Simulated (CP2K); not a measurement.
**C2H6Cd (dimethylcadmium) at PBE/DZVP-MOLOPT-SR-GTH (core potential)**

Aim: the energy change on altering one bond length of C2H6Cd (dimethylcadmium) at PBE/DZVP-MOLOPT-SR-GTH (core potential), from 2 runs. 

The results are computed with CP2K 2026.2.

1 further run of the same task is left out (set aside as unsound or not needed).

## (1) The system as given

The species is C2H6Cd (9 atoms), meant as a singlet with charge 0. As SMILES, `[CH3][Cd][CH3]`. The shape is that of a PBE0-D4/def2-TZVP optimisation.

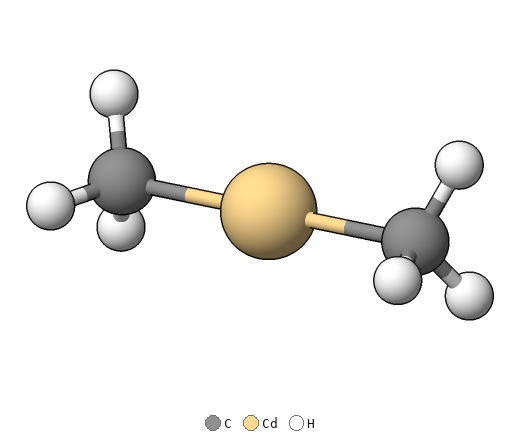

Viewed from a chosen angle; carbon grey, cadmium orange, hydrogen white.

## (2) The energy at PBE/DZVP-MOLOPT-SR-GTH (core potential)

Contents of gas.inp:

```
&GLOBAL
   PROJECT_NAME gas
   RUN_TYPE ENERGY
   PRINT_LEVEL MEDIUM
&END

&FORCE_EVAL
   METHOD Quickstep
   &DFT
      BASIS_SET_FILE_NAME BASIS_MOLOPT
      POTENTIAL_FILE_NAME GTH_POTENTIALS
      # Quickstep
      &QS
         METHOD GPW
         EPS_DEFAULT 1.0E-10
      &END
      &MGRID
         CUTOFF 400
         REL_CUTOFF 50
         NGRIDS 4
      &END
      &POISSON
         PERIODIC NONE
         POISSON_SOLVER MULTIPOLE
      &END
      # self-consistent field
      &SCF
         SCF_GUESS ATOMIC
         EPS_SCF 1.0E-06
         MAX_SCF 30
         &OT
            MINIMIZER CG
            PRECONDITIONER FULL_SINGLE_INVERSE
         &END
         &OUTER_SCF
            EPS_SCF 1.0E-06
            MAX_SCF 5
         &END
      &END
      &XC
         &XC_FUNCTIONAL PBE
         &END
      &END
      &PRINT
         &MOMENTS
            PERIODIC F
            REFERENCE COM
            MAX_MOMENT 1
         &END
         &MO_CUBES
            NLUMO 5
            NHOMO -1
            WRITE_CUBE F
         &END
         &HIRSHFELD OFF
         &END
      &END
   &END
   &SUBSYS
      &CELL
         ABC 11.1 11.6 11.2
         PERIODIC NONE
      &END
      &COORD
         C     -1.073300     1.398600    -1.165600
         Cd     0.000000     0.000000     0.000000
         C      1.073300    -1.398600     1.165600
         H     -1.960900     0.935500    -1.601600
         H     -0.451400     1.779800    -1.978200
         H     -1.393600     2.244300    -0.553500
         H      0.598900    -2.381200     1.121000
         H      2.098300    -1.496100     0.802100
         H      1.108700    -1.082200     2.210200
      &END
      &TOPOLOGY
         &CENTER_COORDINATES
         &END
      &END
      &KIND C
         BASIS_SET DZVP-MOLOPT-SR-GTH-q4
         POTENTIAL GTH-PBE-q4
      &END
      &KIND Cd
         BASIS_SET DZVP-MOLOPT-SR-GTH-q12
         POTENTIAL GTH-PBE-q12
      &END
      &KIND H
         BASIS_SET DZVP-MOLOPT-SR-GTH-q1
         POTENTIAL GTH-PBE-q1
      &END
   &END
&END
```

Launch:

```
$ OMP_NUM_THREADS=1 cp2k.psmp -i gas.inp > gas.out 2>&1
```

What it wrote:

```text
CP2K| version string:                                       CP2K version 2026.2
[...]
 GLOBAL| Method name                                                        CP2K
[...]
 GLOBAL| Run type                                                         ENERGY
[...]
 DFT| Spin restricted Kohn-Sham (RKS) calculation                            RKS
 DFT| Multiplicity                                                             1
[...]
 DFT| Charge                                                                   0
[...]
 FUNCTIONAL| PBE:
 QS| Method:                                                                 GPW
[...]
 QS| Density cutoff [a.u.]:                                                200.0
[...]
 QS| Relative density cutoff [a.u.]:                                        25.0
[...]
                             - Atoms:                                          9
[...]
                             - Spherical basis functions:                     81
[...]
 Number of electrons:                                                         26
[...]
     1 OT CG       0.80E-01    1.9     0.15275445       -59.5579866674 -5.96E+01
[...]
    17 OT CG       0.12E+00    2.0     0.00000072       -60.9603409230 -1.23E-10
  *** SCF run converged in    17 steps ***
[...]
  Overlap energy of the core charge distribution:               0.00000179508666
  Self energy of the core charge distribution:               -108.99040508936214
  Core Hamiltonian energy:                                     35.31088554166010
  Hartree energy:                                              24.94424340795639
  Exchange-correlation energy:                                -12.22506657832678
  Total energy:                                               -60.96034092298577
[...]
                     Mulliken Population Analysis
 #  Atom  Element  Kind  Atomic population                           Net charge
       1     C        1          4.443327                             -0.443327
       2     Cd       2         11.500490                              0.499510
       3     C        1          4.443293                             -0.443293
       4     H        3          0.935456                              0.064544
       5     H        3          0.935510                              0.064490
       6     H        3          0.935508                              0.064492
       7     H        3          0.935504                              0.064496
       8     H        3          0.935487                              0.064513
       9     H        3          0.935425                              0.064575
 # Total charge                             26.000000                  0.000000
[...]
  Dipole moment [Debye]
    X=  0.1399787E-02 Y= -0.3274550E-03 Z=  0.4951420E-03  Total=      0.0015205
[...]
 HOMO - LUMO gap [eV] :    5.294625
 ENERGY| Total FORCE_EVAL ( QS ) energy [hartree]            -60.960340922985772
[...]
```

It took 55 s on 1 thread of Arm Neoverse V1, shared host; peak memory 1 GiB.

## (3) The distorted shape at the same level

Contents of run.inp:

```
&GLOBAL
 PROJECT_NAME run
 RUN_TYPE ENERGY
 PRINT_LEVEL MEDIUM
&END

&FORCE_EVAL
 METHOD QUICKSTEP
 &DFT
  BASIS_SET_FILE_NAME BASIS_MOLOPT
  POTENTIAL_FILE_NAME GTH_POTENTIALS
  &QS
   METHOD GPW
   EPS_DEFAULT 1.0E-10
  &END
  &MGRID
   CUTOFF 400
   REL_CUTOFF 50
   NGRIDS 4
  &END
  &POISSON
   PERIODIC NONE
   POISSON_SOLVER MULTIPOLE
  &END
  &SCF
   SCF_GUESS ATOMIC
   EPS_SCF 1.0E-06
   MAX_SCF 40
   &OT
    MINIMIZER DIIS
    PRECONDITIONER FULL_SINGLE_INVERSE
   &END
   &OUTER_SCF
    EPS_SCF 1.0E-06
    MAX_SCF 10
   &END
  &END
  &XC
   &XC_FUNCTIONAL PBE
   &END
  &END
  &PRINT
   &MOMENTS
    PERIODIC F
    REFERENCE COM
    MAX_MOMENT 1
   &END
   &MO_CUBES
    NLUMO 1
    NHOMO -1
    WRITE_CUBE F
   &END
   &HIRSHFELD OFF
   &END
  &END
 &END
 &SUBSYS
  &CELL
   ABC 11.9 12.7 12.1
   PERIODIC NONE
  &END
  &COORD
   C     -1.931933     2.517471    -2.098073
   Cd    -0.858633     1.118871    -0.932473
   C      1.073300    -1.398600     1.165600
   H     -2.819533     2.054371    -2.534073
   H     -1.310033     2.898671    -2.910673
   H     -2.252233     3.363171    -1.485973
   H      0.598900    -2.381200     1.121000
   H      2.098300    -1.496100     0.802100
   H      1.108700    -1.082200     2.210200
  &END
  &TOPOLOGY
   &CENTER_COORDINATES
   &END
  &END
  &KIND C
   BASIS_SET DZVP-MOLOPT-SR-GTH-q4
   POTENTIAL GTH-PBE-q4
  &END
  &KIND Cd
   BASIS_SET DZVP-MOLOPT-SR-GTH-q12
   POTENTIAL GTH-PBE-q12
  &END
  &KIND H
   BASIS_SET DZVP-MOLOPT-SR-GTH-q1
   POTENTIAL GTH-PBE-q1
  &END
 &END
&END
```

Launch:

```
$ OMP_NUM_THREADS=1 cp2k.psmp -i run.inp > run.out 2>&1
```

What it wrote (excerpt; [...] marks lines left out):

```text
CP2K| version string:                                       CP2K version 2026.2
[...]
 GLOBAL| Method name                                                        CP2K
[...]
 GLOBAL| Run type                                                         ENERGY
[...]
 DFT| Spin restricted Kohn-Sham (RKS) calculation                            RKS
 DFT| Multiplicity                                                             1
[...]
 DFT| Charge                                                                   0
[...]
 FUNCTIONAL| PBE:
 QS| Method:                                                                 GPW
[...]
 QS| Density cutoff [a.u.]:                                                200.0
[...]
 QS| Relative density cutoff [a.u.]:                                        25.0
[...]
                             - Atoms:                                          9
[...]
                             - Spherical basis functions:                     81
[...]
 Number of electrons:                                                         26
[...]
     1 OT DIIS     0.80E-01    2.3     0.20966652       -58.4473213523 -5.84E+01
[...]
    22 OT DIIS     0.80E-01    2.6     0.00000070       -60.8558763604 -3.40E-10
  *** SCF run converged in    22 steps ***
[...]
  Overlap energy of the core charge distribution:               0.00000178758964
  Self energy of the core charge distribution:               -108.99040508936214
  Core Hamiltonian energy:                                     35.19877837134943
  Hartree energy:                                              25.04234042579882
  Exchange-correlation energy:                                -12.10659185581094
  Total energy:                                               -60.85587636043519
[...]
                     Mulliken Population Analysis
 #  Atom  Element  Kind  Atomic population                           Net charge
       1     C        1          4.410421                             -0.410421
       2     Cd       2         11.686001                              0.313999
       3     C        1          4.274527                             -0.274527
       4     H        3          0.926631                              0.073369
[...]
  Dipole moment [Debye]
    X= -0.1460133E+01 Y=  0.1896804E+01 Z= -0.1584863E+01  Total=      2.8708262
[...]
 HOMO - LUMO gap [eV] :    1.261643
 ENERGY| Total FORCE_EVAL ( QS ) energy [hartree]            -60.855876360435190
[...]
```

Wall time 58 s (1 thread of Arm Neoverse V1, shared host); peak memory 1.3 GiB.

## (4) Outcome

At PBE/DZVP-MOLOPT-SR-GTH (core potential):

| quantity | value |
| --- | --- |
| first shape: total energy | -60.96034 Eh |
| first shape: dipole moment | 0.00 D |
| first shape: HOMO energy | -5.75 eV |
| first shape: LUMO energy | -0.46 eV |
| first shape: HOMO–LUMO gap | 5.29 eV |
| distorted shape: total energy | -60.85588 Eh |
| distorted shape: dipole moment | 2.87 D |
| distorted shape: HOMO energy | -4.42 eV |
| distorted shape: LUMO energy | -3.16 eV |
| distorted shape: HOMO–LUMO gap | 1.26 eV |
| energy change with the Cd2–C3 bond stretched from 2.113 to 3.804 Å | 2.843 eV |

In words: One bond (distorted shape) is far stretched, which a spin-restricted single reference describes badly; a broken-symmetry solution may lie lower. With the Cd2–C3 bond stretched from 2.113 to 3.804 Å the energy rises by 2.84 eV (66 kcal/mol). The first shape isn't relaxed at this level, so the change isn't measured from a minimum. A restricted reference can't describe the breaking bond well at this length.
